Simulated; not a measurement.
**Current across vacuum gaps: Au(100) / 4.75 Å vacuum / Au(100) and others**

Wanted: the decay constant and apparent barrier from a series of gaps about Au(100) / 4.75 Å vacuum / Au(100).

Program: an electronic-structure code. Level of theory: plane-wave DFT, PBEsol, PAW files; density and current solved under bias between two reservoirs (Landauer), atoms on ideal sites. Results are calculated unless marked as measured.

## 1. The structure

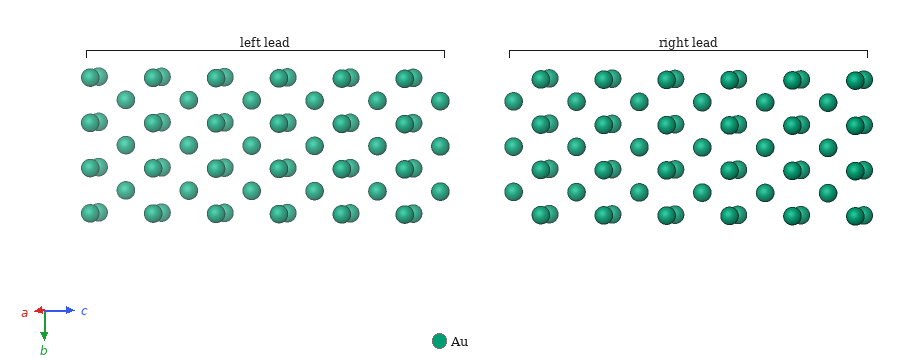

Start, viewed from the side, with the c axis across the page; gold teal. 1×3×1 cells are drawn. Some periodic images of atoms are drawn too.

The cell holds 24 atoms: 24 Au. Cell: a = 2.884 Å, b = 2.884 Å, c = 63.611 Å, α = 90.0°, β = 90.0°, γ = 90.0°. It derives from Au. Regions: left lead, 12 atoms (12 Au); right lead, 12 atoms (12 Au). Vacuum lies along c.

## 2. Gap of 4.75 Å

The density is solved on a 7×7 mesh with one point along the slab's normal, since vacuum closes the cell; the transmission takes a finer 14×14 mesh, because tunnelling weighs small parts of the zone. The current is taken at 300 K, and the energy step of 0.036 eV resolves that Fermi function; the density is filled with the wider smearing of 0.1 eV, which the coarser mesh needs. The outer part of each lead acts as a reservoir.

Contents of input.yaml:

```yaml
crystal:
  lattice:
    - [2.8837582304, 0.0, 0.0]
    - [0.0, 2.8837582304, 0.0]
    - [0.0, 0.0, 63.61075]
  atoms:
    - { symbol: Au, position: [0.0, 0.0, 0.1100442928] }
    - { symbol: Au, position: [0.5, 0.5, 0.1421005883] }
    - { symbol: Au, position: [0.0, 0.0, 0.1741568839] }
    - { symbol: Au, position: [0.5, 0.5, 0.2062131794] }
    - { symbol: Au, position: [0.0, 0.0, 0.2382694749] }
    - { symbol: Au, position: [0.5, 0.5, 0.2703257704] }
    - { symbol: Au, position: [0.0, 0.0, 0.3023820659] }
    - { symbol: Au, position: [0.5, 0.5, 0.3344383614] }
    - { symbol: Au, position: [0.0, 0.0, 0.366494657] }
    - { symbol: Au, position: [0.5, 0.5, 0.3985509525] }
    - { symbol: Au, position: [0.0, 0.0, 0.430607248] }
    - { symbol: Au, position: [0.5, 0.5, 0.4626635435] }
    - { symbol: Au, position: [0.5, 0.5, 0.5373364565] }
    - { symbol: Au, position: [0.0, 0.0, 0.569392752] }
    - { symbol: Au, position: [0.5, 0.5, 0.6014490475] }
    - { symbol: Au, position: [0.0, 0.0, 0.633505343] }
    - { symbol: Au, position: [0.5, 0.5, 0.6655616386] }
    - { symbol: Au, position: [0.0, 0.0, 0.6976179341] }
    - { symbol: Au, position: [0.5, 0.5, 0.7296742296] }
    - { symbol: Au, position: [0.0, 0.0, 0.7617305251] }
    - { symbol: Au, position: [0.5, 0.5, 0.7937868206] }
    - { symbol: Au, position: [0.0, 0.0, 0.8258431161] }
    - { symbol: Au, position: [0.5, 0.5, 0.8578994117] }
    - { symbol: Au, position: [0.0, 0.0, 0.8899557072] }
kpoints:
  mp_grid: { grid: [7, 7, 1] }
hamiltonian:
  xc: pbesol
scf:
  occupations: { method: fermi_dirac, width: 0.1 }
  max_iter: 80
output:
  current_voltage:
    leads: [[5, 7], [17, 19]]
    bias: [0.6]
    kmesh: [14, 14]
    de: 0.036
    electrode_ends: [11, 12]
  write_potential: true
  write_density: true
  volumetric_format: npy
  elf: true
```

Command:

```bash
dft run input.yaml --threads 8 --pin off --max-ram 15360MiB --backend cpu --events-out ev --progress --plain --runs-dir out
```

Numbers of over 12 decimals in the logs are rounded to 6 here.

Log:

```text
Engine: dft, aarch64-unknown-linux-gnu
Pseudopotentials: kind: paw
Pseudopotential: Au, paw, valence charge 19, recommended cutoff 420 eV (normal), Au.paw
Functional definition: PBEsol
  exchange = pbesol_x
  correlation = pbesol_c
Crystal: 24 atoms, lattice volume = 528.991 Å³
Basis set: ecut = 420 eV, 10313 PW (Γ)
Bands: 274, of which v1, the nominal top of the filled ones, is band 228 counted from 1 (227 counted from 0)
Symmetry: 16 space group operations
Space group: P4/mmm (ITA 123), of the structure as read, at distance tolerance 8.1e-5 Å
k-points: 10 of 49
Non-local potential: Au, projectors of the file, l = 0: 3, l = 1: 2, l = 2: 2, l = 3: 1
PAW form: soft (Blöchl's): semilocal exchange-correlation on the pseudo side does not see the compensation charge
PAW frozen core: Au, regenerated for the run's functional, and the local potential with it (the file was generated under x = pbe(κ = 0.804, μ = 0.219515), c = pbe(β = 0.066725))
PAW one-centre angular grid: Au, 590 points (default); XC on 64 Gauss nodes
Initial density: superposition of atomic densities (neutral atoms: chi_scale 0, normalization atom), corrected by the library's trained network
Initial wavefunctions: pseudopotential atomic-orbital guess
Functional: x = pbesol(κ = 0.804, μ = 0.123457), c = pbesol(β = 0.046)
SCF iter   1: F=—  HF=-312168.520703 eV  |F-HF|=—  |Δ(HF+E_count)|=         —  Δρ=7.40e-3  dr2=7.29e0  ethr=1.77e-3  ⟨swp⟩=5.9  Hψ=10124  notcnv=0  defer=201
preconditioner: auto → LDOS  [metal: Δε(μ)=0.073 eV  Ē_g=9.956 eV  σ=0.100 eV  W_gap=0.18  n_scr=176 (ndim 8)  ℏωp=26.2 eV  f_vac=0.208  D(μ)=6.35/eV (n_scr^D=28)  β→1.0]
SCF iter   2: F=—  HF=-312168.351451 eV  |F-HF|=—  |Δ(HF+E_count)|=   1.69e-1  Δρ=5.04e-3  dr2=1.50e-1  ethr=1.60e-3  ⟨swp⟩=2.3  Hψ=3297  notcnv=0  defer=268
SCF iter   3: F=—  HF=-312168.322495 eV  |F-HF|=—  |Δ(HF+E_count)|=   2.90e-2  Δρ=2.64e-3  dr2=4.38e-2  ethr=3.28e-5  ⟨swp⟩=2.5  Hψ=4808  notcnv=0  defer=289
SCF iter   4: F=—  HF=-312168.310750 eV  |F-HF|=—  |Δ(HF+E_count)|=   1.17e-2  Δρ=2.25e-4  dr2=1.35e-3  ethr=9.60e-6  ⟨swp⟩=2.5  Hψ=4004  notcnv=0  defer=289
SCF iter   5: F=—  HF=-312168.310555 eV  |F-HF|=—  |Δ(HF+E_count)|=   1.95e-4  Δρ=7.17e-5  dr2=1.11e-4  ethr=2.96e-7  ⟨swp⟩=2.7  Hψ=4162  notcnv=0  defer=289
SCF iter   6: F=—  HF=-312168.310558 eV  |F-HF|=—  |Δ(HF+E_count)|=   3.46e-6  Δρ=2.52e-5  dr2=6.94e-6  ethr=2.43e-8  ⟨swp⟩=2.4  Hψ=3946  notcnv=0  defer=289
SCF iter   7: F=—  HF=-312168.310471 eV  |F-HF|=—  |Δ(HF+E_count)|=   8.77e-5  Δρ=8.51e-6  dr2=5.20e-7  ethr=1.52e-9  ⟨swp⟩=2.5  Hψ=4132  notcnv=0  defer=289
SCF iter   8: F=—  HF=-312168.310471 eV  |F-HF|=—  |Δ(HF+E_count)|=   8.10e-8  Δρ=4.28e-6  dr2=1.23e-7  ethr=2.19e-11  ⟨swp⟩=14.4  Hψ=12889  notcnv=0
SCF iter   9: F=-312168.310471 eV  HF=-312168.310471 eV  |F-HF|=6.34e-9  |Δ(HF+E_count)|=   1.91e-8  Δρ=1.21e-6  dr2=1.23e-8  ethr=2.19e-11  ⟨swp⟩=3.7  Hψ=5928  notcnv=0
SCF 1 converged in 9 iterations: F = -312168.310471 eV  dr2 = 1.23e-8
  greatest PAW one-centre occupation: 1.001 electrons in one spin orbital (limit 2), on the Au atom at site 21 (counted from 0), in its partial waves of l = 0
bias +0 V, iteration  1: dr2 1.50e-1 eV, mean Fermi level 14.5467 eV
bias +0 V, iteration  2: dr2 6.82e-3 eV, mean Fermi level 14.5446 eV
bias +0 V, iteration  3: dr2 8.50e-4 eV, mean Fermi level 14.5458 eV
bias +0 V, iteration  4: dr2 4.77e-5 eV, mean Fermi level 14.5462 eV
bias +0 V, iteration  5: dr2 5.12e-6 eV, mean Fermi level 14.5462 eV
bias +0 V, iteration  6: dr2 2.83e-7 eV, mean Fermi level 14.5462 eV
bias +0 V, iteration  7: dr2 2.07e-8 eV, mean Fermi level 14.5462 eV
bias +0.6 V, iteration  1: dr2 5.35e1 eV, mean Fermi level 14.5636 eV
bias +0.6 V, iteration  2: dr2 1.20e1 eV, mean Fermi level 14.5488 eV
bias +0.6 V, iteration  3: dr2 1.20e-2 eV, mean Fermi level 14.5483 eV
bias +0.6 V, iteration  4: dr2 3.34e-3 eV, mean Fermi level 14.5466 eV
bias +0.6 V, iteration  5: dr2 3.92e-5 eV, mean Fermi level 14.5463 eV
bias +0.6 V, iteration  6: dr2 7.26e-6 eV, mean Fermi level 14.5464 eV
bias +0.6 V, iteration  7: dr2 1.79e-7 eV, mean Fermi level 14.5464 eV
bias +0.6 V, iteration  8: dr2 2.84e-8 eV, mean Fermi level 14.5464 eV
transmission: 122 of 1188 steps passed
transmission: 243 of 1188 steps passed
[...]
transmission: 1188 of 1188 steps passed
WARN: The output density's exchange-correlation potential varies sharply where the density is thin. Do not read a vacuum level from v_tot or v_xc, or from such a field of the output density. On a cell that repeats whose density bears no net charge and no dipole along the vacuum's axis use v_es (v_loc + v_h of the components); under efield.dipole_correction with no amplitude use v_es + v_field, which holds any externa [...]
SCF converged after 9 iterations
Free energy (F): -312168.310471 eV
Harris-Foulkes:  -312168.310471 eV  (|F-HF|=6.34e-9)
Internal energy: -312168.108213 eV  (E = F + TS)
E sigma→0 (E₀):  -312168.209342 eV
Entropy (-TS):   -0.202258 eV (-8.427 meV/atom)
Fermi energy:    14.529390 eV
--- Per-component energies (eV) ---
  E_band       = -7673.403929
  E_kinetic    = 14509.123054
  E_local      = -745118.246248  (includes V_loc(G=0)·N_el)
  E_nonlocal   = 1864.985357
  E_hartree    = 368192.073772
  E_xc         = -5433.238479
  E_vxc        = -6584.079673  (∫ρ·V_xc dr)
  E_paw        = -229578.911719  (= ΣΔE_a)
  E_vpaw       = -8729.326273  (= ΣTr[D̂ρ^β])
  E_aug_tail   = 0.034562  (compensation charges beyond the density's cutoff)
  E_ewald      = 283388.643990
  E_core_change = 7.427498  (= ΣΔE_core)
  E_smearing   = -0.202258  (= −TS)
  E_closure    = -0.000000  (closes the sum)
  Σ components = -312168.310471   (vs F -312168.310471, Δ=0.00e0)
--- Band table (eV; the first three rows and the last of 10) ---
  k-point 0: bands = [... 224 lower, 12.8343, 12.8344, 12.8824, 12.8824, 12.8834, 12.8834, 12.9542, 12.9542, ... 42 higher]
  k-point 1: bands = [... 224 lower, 12.7716, 12.7782, 12.7785, 12.8622, 12.9202, 12.9204, 12.9241, 12.9249, ... 42 higher]
  k-point 2: bands = [... 224 lower, 12.8146, 12.8151, 12.8222, 12.8231, 13.0498, 13.1178, 13.9390, 14.0261, ... 42 higher]
  k-point 9: bands = [... 224 lower, 16.6347, 16.6368, 17.1936, 17.2070, 17.2141, 17.2143, 17.7457, 17.7682, ... 42 higher]
--- Current–voltage curve ---
  leads      : [5, 7] from 7.00 to 29.43 and [17, 19] from 34.18 to 56.61 Å, reservoirs outside 21.27 and 42.34
  electrodes : end at 29.43 and 34.18 Å
  density    : 287 bands, filled at a thermal energy of 1.000e-1 eV; current at 300 K
  bias (V)   current (A)   every other point   every other energy   edges, levels   drop (V)   electrons moved   misfit (meV)   iterations
        +0      0.0000e0            0.0000e0             0.0000e0        0.0000e0     +0.000            0.00e0          190.9   7
      +0.6     2.5817e-6           2.6020e-6            2.5821e-6      5.7950e-12     +0.571           1.13e-2          194.2   8
  At 0 V the conductance is 4.2854e-6 S, 5.1532e13 S/m².
```

Elapsed: 3.3 min, on 8 threads of Arm Neoverse V1, shared host; peak memory 7.3 GiB; 22 min of CPU time.

Numbers from this step:

- free energy: -312168.3105 eV
- energy at zero smearing: -312168.2093 eV
- Fermi energy: 14.53 eV
- conductance at 0 V: 5.15e13 S/m²
- conductance at 0 V per cell: 0.05531 G₀
- current at 0.6 V: 2.58e-6 A
- voltage drop at 0.6 V: 0.5707 V
- cell area: 8.316 Å²
- I/V at the lowest positive bias, per cell: 0.05553 G₀

Cell area 8.316 Å². Table of current through one cell, I by bias:

| bias (V) | current through one cell, I (μA) |
| --- | --- |
| 0.000 | 0 |
| 0.600 | 2.58 |

Curves for up to five of the biases; the window between the two Fermi levels is ±V/2. The transmission per spin, zone mean by energy, zero at the mean Fermi level; read off at these points:

| energy (eV) | 0 V | 0.6 V |
| --- | --- | --- |
| -0.576 | - | 0.0428 |
| -0.504 | - | 0.0445 |
| -0.432 | - | 0.0462 |
| -0.360 | - | 0.0472 |
| -0.288 | 0.0485 | 0.0488 |
| -0.252 | 0.0494 | 0.0495 |
| -0.180 | 0.0509 | 0.0511 |
| -0.108 | 0.0526 | 0.0531 |
| -0.036 | 0.0544 | 0.0539 |
| 0.000 | 0.0553 | 0.0549 |
| 0.036 | 0.0562 | 0.0561 |
| 0.108 | 0.0583 | 0.0581 |
| 0.180 | 0.0605 | 0.0602 |
| 0.252 | 0.0621 | 0.0625 |
| 0.288 | 0.0631 | 0.0636 |
| 0.360 | - | 0.0661 |
| 0.432 | - | 0.0686 |
| 0.504 | - | 0.0715 |
| 0.576 | - | 0.0729 |

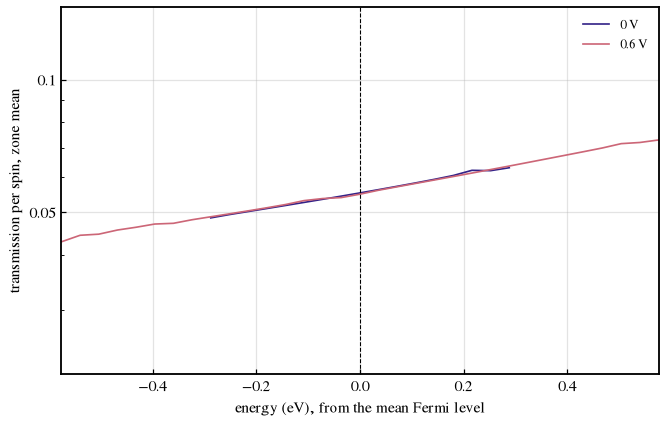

Transmission per spin, zone mean against energy.

The open channels of the leads at 0 V, zone mean by energy, zero at the Fermi level:

| energy (eV) | channels left | channels right |
| --- | --- | --- |
| -0.288 | 0.903 | 0.903 |
| -0.252 | 0.862 | 0.862 |
| -0.216 | 0.862 | 0.862 |
| -0.180 | 0.862 | 0.862 |
| -0.144 | 0.903 | 0.903 |
| -0.108 | 0.903 | 0.903 |
| -0.072 | 0.903 | 0.903 |
| -0.036 | 0.903 | 0.903 |
| 0.000 | 0.923 | 0.923 |
| 0.036 | 0.944 | 0.944 |
| 0.072 | 0.944 | 0.944 |
| 0.108 | 0.944 | 0.944 |
| 0.144 | 0.944 | 0.944 |
| 0.180 | 0.944 | 0.944 |
| 0.216 | 0.964 | 0.964 |
| 0.252 | 0.985 | 0.985 |
| 0.288 | 0.985 | 0.985 |

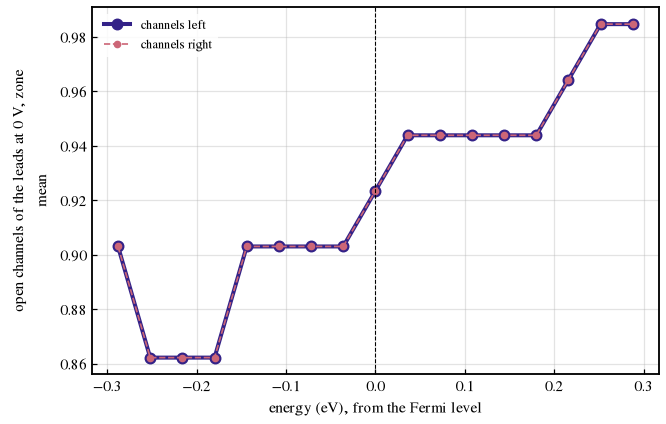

Open channels of the leads at 0 V, zone mean, plotted against energy.

Table of Hartree potential energy less that at 0 V, planar mean, 0.6 V by z:

| z (Å) | Hartree potential energy less that at 0 V, planar mean, 0.6 V (eV) |
| --- | --- |
| 0 | -0.00409 |
| 5 | 0.265 |
| 10 | 0.298 |
| 15 | 0.293 |
| 20 | 0.286 |
| 25 | 0.286 |
| 30 | 0.280 |
| 35 | -0.274 |
| 40 | -0.285 |
| 45 | -0.285 |
| 50 | -0.295 |
| 55 | -0.296 |
| 60 | -0.200 |

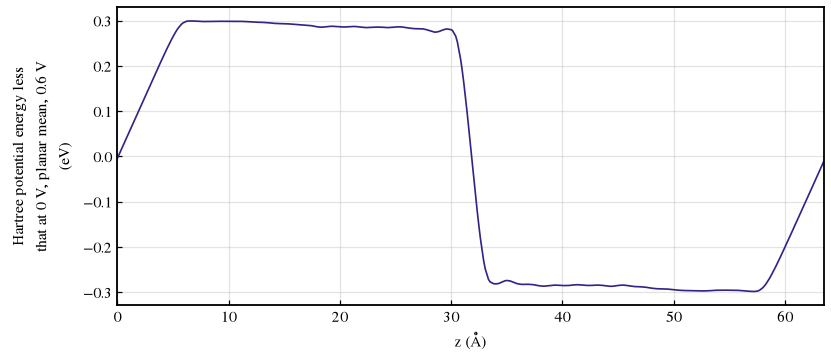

Hartree potential energy less that at 0 V, planar mean, 0.6 V, plotted against z.

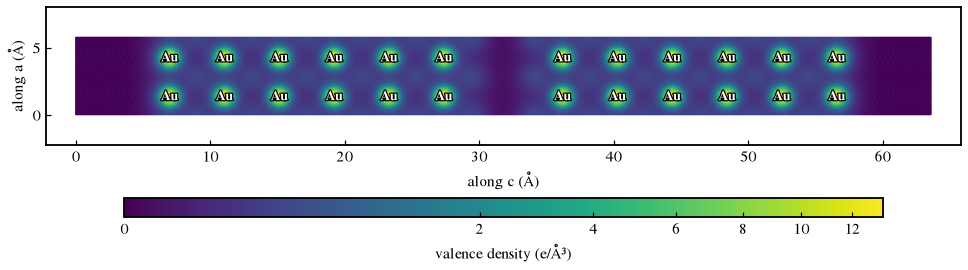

Valence density in the ca plane at fractional y = 0.000, with atoms of Au within 0.2 Å of it. It is the smooth field of the valence electrons, not physical close to the nuclei. The map starts off the cell's origin, so that atoms lie inside it. The colour scale is stretched toward low values.

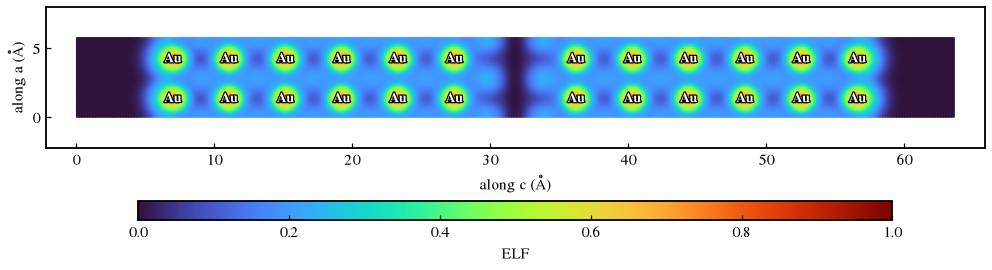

ELF in the ca plane at fractional y = 0.000, with atoms of Au within 0.2 Å of it. It is the smooth field of the valence electrons, not physical close to the nuclei. The map starts off the cell's origin, so that atoms lie inside it.

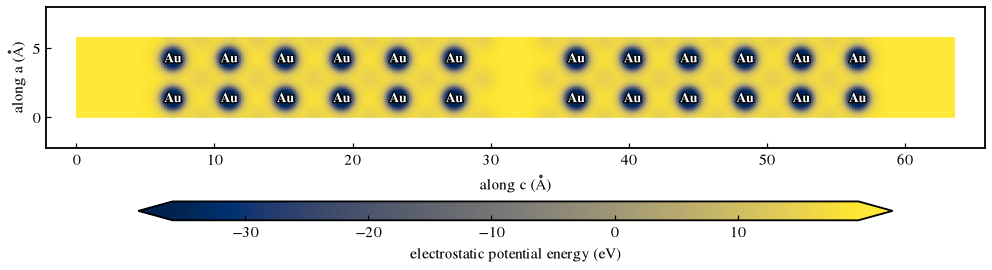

Electrostatic potential energy in the ca plane at fractional y = 0.000, with atoms of Au within 0.2 Å of it. With pseudopotentials it is smooth inside the atoms' cores, unlike the true potential. The map starts off the cell's origin, so that atoms lie inside it.

I/V at 0.6 V is 0.05553 G0 per cell.

By hand: at 0.6 V the transmission averages 0.0556 per spin between −V/2 and V/2, so I ≈ G0 T V = 7.748×10⁻⁵ S × 0.0556 × 0.6 V = 2.6e-6 A, against 2.6e-6 A from the program's sum.

## 3. The sweep at 6.5 Å, gap 6.5 A, plane to plane

The gap changes to 6.5 Å.

The cell differs from the one that the last finished run ended in (c 63.611 → 65.361 Å).

Contents of input.yaml:

```yaml
crystal:
  lattice:
    - [2.8837582304, 0.0, 0.0]
    - [0.0, 2.8837582304, 0.0]
    - [0.0, 0.0, 65.36075]
  atoms:
    - { symbol: Au, position: [0.0, 0.0, 0.1070979143] }
    - { symbol: Au, position: [0.5, 0.5, 0.1382959192] }
    - { symbol: Au, position: [0.0, 0.0, 0.1694939241] }
    - { symbol: Au, position: [0.5, 0.5, 0.200691929] }
    - { symbol: Au, position: [0.0, 0.0, 0.2318899339] }
    - { symbol: Au, position: [0.5, 0.5, 0.2630879389] }
    - { symbol: Au, position: [0.0, 0.0, 0.2942859438] }
    - { symbol: Au, position: [0.5, 0.5, 0.3254839487] }
    - { symbol: Au, position: [0.0, 0.0, 0.3566819536] }
    - { symbol: Au, position: [0.5, 0.5, 0.3878799585] }
    - { symbol: Au, position: [0.0, 0.0, 0.4190779635] }
    - { symbol: Au, position: [0.5, 0.5, 0.4502759684] }
    - { symbol: Au, position: [0.5, 0.5, 0.5497240316] }
    - { symbol: Au, position: [0.0, 0.0, 0.5809220365] }
    - { symbol: Au, position: [0.5, 0.5, 0.6121200415] }
    - { symbol: Au, position: [0.0, 0.0, 0.6433180464] }
    - { symbol: Au, position: [0.5, 0.5, 0.6745160513] }
    - { symbol: Au, position: [0.0, 0.0, 0.7057140562] }
    - { symbol: Au, position: [0.5, 0.5, 0.7369120611] }
    - { symbol: Au, position: [0.0, 0.0, 0.7681100661] }
    - { symbol: Au, position: [0.5, 0.5, 0.799308071] }
    - { symbol: Au, position: [0.0, 0.0, 0.8305060759] }
    - { symbol: Au, position: [0.5, 0.5, 0.8617040808] }
    - { symbol: Au, position: [0.0, 0.0, 0.8929020857] }
kpoints:
  mp_grid: { grid: [7, 7, 1] }
hamiltonian:
  xc: pbesol
scf:
  occupations: { method: fermi_dirac, width: 0.1 }
  max_iter: 80
output:
  current_voltage:
    leads: [[5, 7], [17, 19]]
    bias: [0.6]
    kmesh: [14, 14]
    de: 0.036
    electrode_ends: [11, 12]
  write_potential: true
  write_density: true
  volumetric_format: npy
```

Log:

```text
[...]
Crystal: 24 atoms, lattice volume = 543.544 Å³
Basis set: ecut = 420 eV, 10567 PW (Γ)
Bands: 274, of which v1, the nominal top of the filled ones, is band 228 counted from 1 (227 counted from 0)
Symmetry: 16 space group operations
[...]
k-points: 10 of 49
[...]
k-point 2: bands = [... 224 lower, 12.2869, 12.2869, 12.2942, 12.2942, 12.5535, 12.5601, 13.4507, 13.4607, ... 42 higher]
  k-point 9: bands = [... 224 lower, 16.1090, 16.1092, 16.6761, 16.6778, 16.6832, 16.6836, 17.2292, 17.2312, ... 42 higher]
--- Current–voltage curve ---
[...]
electrodes : end at 29.43 and 35.93 Å
  density    : 287 bands, filled at a thermal energy of 1.000e-1 eV; current at 300 K
[...]
At 0 V the conductance is 9.1200e-8 S, 1.0967e12 S/m².
[key lines of the parts left out:]
SCF converged after 8 iterations
Free energy (F): -312168.283656 eV
Fermi energy:    14.001896 eV
```

The job ended after 3.4 min (8 threads; peak memory 7 GiB).

This step gave:

```
free energy                               : -312168.2837 eV
energy at zero smearing                   : -312168.1819 eV
Fermi energy                              : 14.00 eV
conductance at 0 V                        : 1.10e12 S/m²
conductance at 0 V per cell               : 0.001177 G₀
current at 0.6 V                          : 5.60e-8 A
voltage drop at 0.6 V                     : 0.5965 V
I/V at the lowest positive bias, per cell : 0.001205 G₀
```

Cell area 8.316 Å². Current through one cell, I against bias:

| bias (V) | current through one cell, I (nA) |
| --- | --- |
| 0.000 | 0 |
| 0.600 | 56.0 |

I/V at 0.6 V is 0.001205 G0 per cell, against 0.05553 at 4.75 Å.

(Continued in part 2 of 2.)

[Logs are printed without paths, hosts, clocks, repeated set-up lines and the standing remarks that a program may print on its own settings, such as how far it seeks lower states.]

[Hosts, paths, dates, database ids (printed as entryN), source tags and the programs' standing remarks are cut or masked in the printed files.]
